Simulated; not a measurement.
# Which axis? Three views of TiC

TiC (space group P6₃/mmc, No. 194), with a = 3.553 Å and c = 4.220 Å. The picture shows the structure after relaxing cell and atoms with LDA.

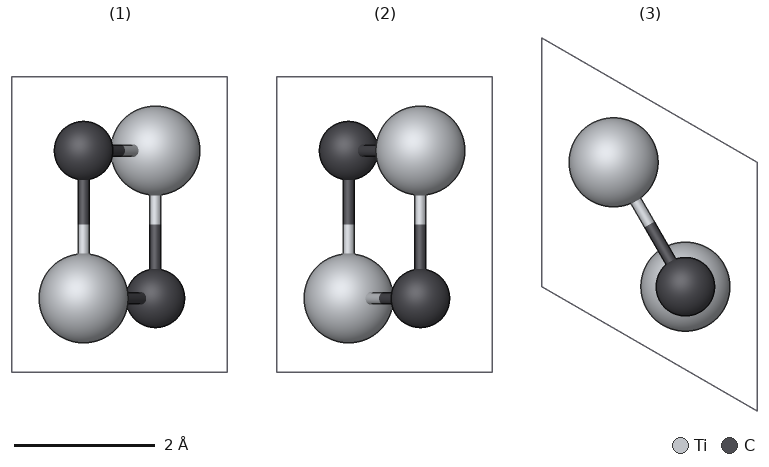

**Which panel looks down c?** Panel (3). Down c the outline of a hexagonal cell is a rhombus with angles of 60° and 120°, 3.55 Å on a side. The other two show rectangles of 3.08 by 4.22 Å, since a and b make an angle of 120° and so one of them is seen foreshortened.

Atoms that lie behind one another merge in such a view: the 4 balls drawn show at 4 places down a, 4 places down b and 2 places down c.

The structure was constructed for the calculation and doesn't come from an experiment.

The run (cell relaxation, LDA, TiC, 4 atoms, k-mesh 15×15×10, cutoff 420 eV) took 51 s on 2 threads of Arm Neoverse V2, shared host.
